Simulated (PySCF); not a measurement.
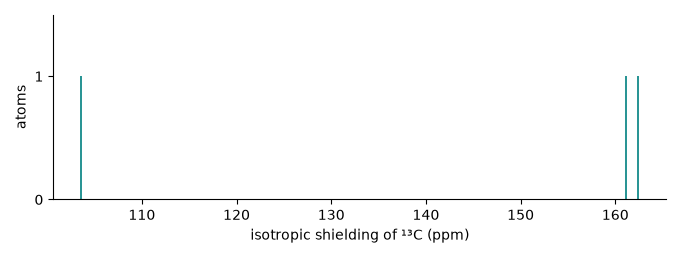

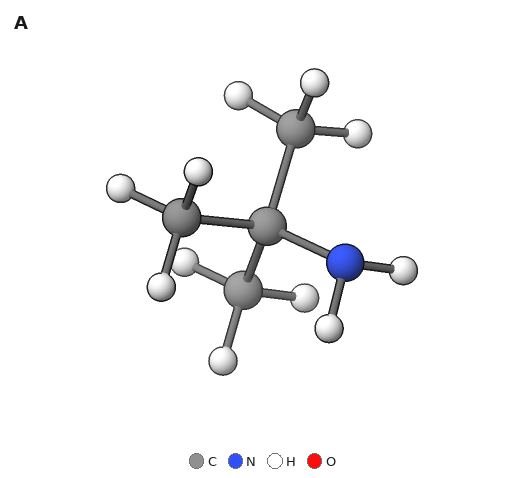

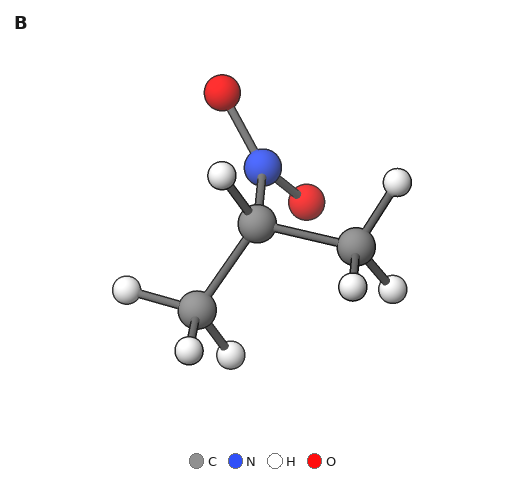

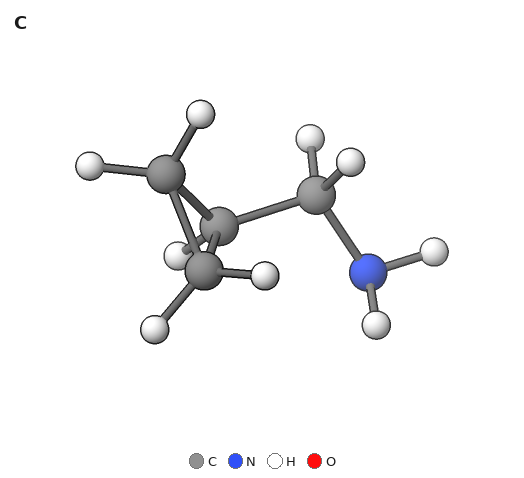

The sticks are computed shieldings of one of the molecules, for one fixed geometry (PBE0-D3(BJ)/def2-SVP) without averaging over rotations. Low shielding means a high chemical shift. Method: GIAO BHandHLYP/pcSseg-1 NMR shielding, non-relativistic, gas phase (PySCF 2.14.0).

Which molecule gives this pattern?

Answer. B, `CC(C)[N+](=O)[O-]`. Its 3 C atoms give lines at 103.6, 161.2, 162.4 ppm.

Time and hardware: 3 timed runs behind this (BHandHLYP/pcSseg-1 NMR shielding; inputs of 13 to 16 atoms) needed 9.2 to 14 s of wall time each, on one thread of Arm Neoverse V1. The hosts were shared with other jobs.
